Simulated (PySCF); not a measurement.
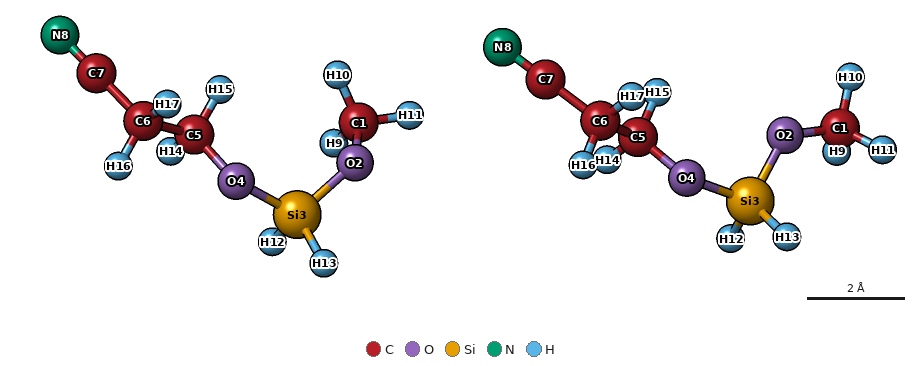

Two geometries of C₄H₉NO₂Si, drawn at one scale. One is the start of a relaxation, the other its converged end. A ball-and-stick model, seen at a tilt.

Theory: PBE0-D3(BJ)/def2-SVP geometry optimisation, gas phase in PySCF 2.14.0, density-fitted response routines. 

Question: Which of the two is the end point?

Answer: The left one is the relaxed one. The start comes from GFN2-xTB. Its atoms were then displaced at random by about 0.01 Å. H10 moves most after the best rigid fit: 1.17 Å. Largest moves by element: H 1.17 Å, O 0.95 Å, N 0.63 Å, C 0.46 Å, Si 0.43 Å. Among the contacts that change: Si3–H12 1.451 → 1.497 Å, C1–H9 1.068 → 1.106 Å, C5–H14 1.077 → 1.107 Å, O2–Si3 1.623 → 1.652 Å. Bond angles that change, for instance: O2–Si3–O4 106.2° → 112.9°, O2–Si3–H13 114.0° → 108.0°, O4–Si3–H13 100.3° → 105.0°. Among other motions, groups turn about O2–Si3 by about 90°, C1–O2 by about 85°. After 35 geometry steps the energy has fallen by 4.73 kcal/mol. The run took 6.7 min on 1 thread of Arm Neoverse V1 (shared host).
